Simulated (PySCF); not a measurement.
EPR calculation of Si3NH8O

Si3NH8O, multiplicity 2, computed with UKS B3LYP, IGLO-III on N O Si, pcH-1 on H, non-relativistic, mean-field spin-orbit, GIAO (PySCF 2.14.0).

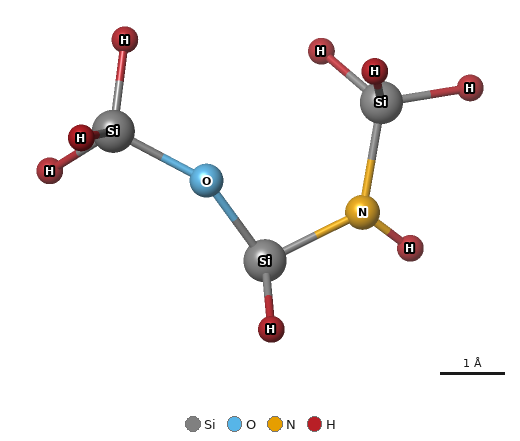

The structure (ball-and-stick view, seen at a tilt). Bond lengths as drawn: H–N 1.02 Å, H–Si 1.49 to 1.51 Å, N–Si 1.73 to 1.75 Å and O–Si 1.66 Å.

The input:
```
{"job": {"kind": "epr"}, "charge": 0, "multiplicity": 2}
Si    -0.525573    -0.630622    -1.434486
O     -0.986202    -0.247351     0.117995
Si    -2.080694     0.429893     1.163272
N      1.194023    -0.430406    -1.374802
Si     2.071215     0.231727    -0.009817
H     -0.916033    -2.060215    -1.726625
H     -3.140996     1.160019     0.403802
H     -1.366196     1.384973     2.057756
H     -2.715939    -0.642134     1.983467
H      1.726982    -0.593795    -2.223659
H      1.562813     1.577272     0.396090
H      3.493765     0.369725    -0.446830
H      2.015603    -0.662910     1.184729
```

The first line tells a small driver script what to run in PySCF; the rest is the geometry in Å.

Machine: 1 CPU thread, shared host.

Launch command:
```bash
OMP_NUM_THREADS=1 python <driver script> task.json out
```

The program's output:
```
UKS, coarse grid
  cycle   1  E = -1003.33421852  |g| = 6.89e-01
  cycle   2  E = -1002.80527047  |g| = 1.33e+00
  cycle   3  E = -1003.49063949  |g| = 1.28e-01
  cycle   4  E = -1003.49427854  |g| = 8.76e-02
  cycle   5  E = -1003.49715109  |g| = 1.89e-02
  cycle   6  E = -1003.49730041  |g| = 2.54e-03
  cycle   7  E = -1003.49730514  |g| = 6.99e-04
UKS, final grid
  cycle   1  E = -1003.49731225  |g| = 6.56e-04
  cycle   2  E = -1003.49731211  |g| = 9.20e-04
  cycle   3  E = -1003.49731245  |g| = 1.70e-04
  cycle   4  E = -1003.49731247  |g| = 2.51e-05
  cycle   5  E = -1003.49731247  |g| = 1.89e-05
E = -1003.49731247 Eh   <S^2> = 0.7521 (exact 0.7500)
g shifts (ppm)      1          2          3
  rmc          -158       -158       -158
  gc             72         19         64
  oz_so       -1628        128        325
  total       -1714        -11        230
hyperfine (MHz)  atom isotope    a_iso     a_fc   dipolar eigenvalues
    0  29Si    -697.83    -698.91   -126.41     60.75     65.66
    1   17O     -20.17     -20.15    -21.48     10.24     11.23
    2  29Si       0.52       0.50     -0.59     -0.07      0.65
    3   14N      18.13      18.12     -5.55     -5.18     10.73
    4  29Si       0.79       0.78     -2.39      0.90      1.50
    5    1H     238.44     238.44     -5.54     -0.86      6.40
    6    1H       0.31       0.31     -1.68     -1.37      3.04
    7    1H      -0.51      -0.51     -1.04     -0.93      1.98
    8    1H       1.29       1.29     -1.00     -0.93      1.93
    9    1H      -7.33      -7.35     -7.33     -3.11     10.43
   10    1H       2.44       2.44     -1.36     -1.15      2.51
   11    1H       1.04       1.04     -1.08     -1.01      2.09
   12    1H       8.82       8.82     -1.19     -0.81      1.99
```

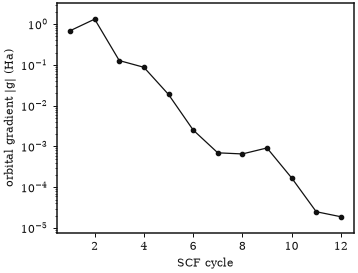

Convergence of the self-consistent field: orbital gradient |g| against the SCF cycle. All cycles printed in the log are drawn one after another.

Results in brief:

- outcome: converged
- total energy: −1003.497312 hartree
- ⟨S²⟩: 0.752
- isotropic g: 2.0018
- wall time: 78 s
- peak memory: 1.1 GiB

Hardware used: one thread of Arm Neoverse V2. The machine was shared with other jobs.
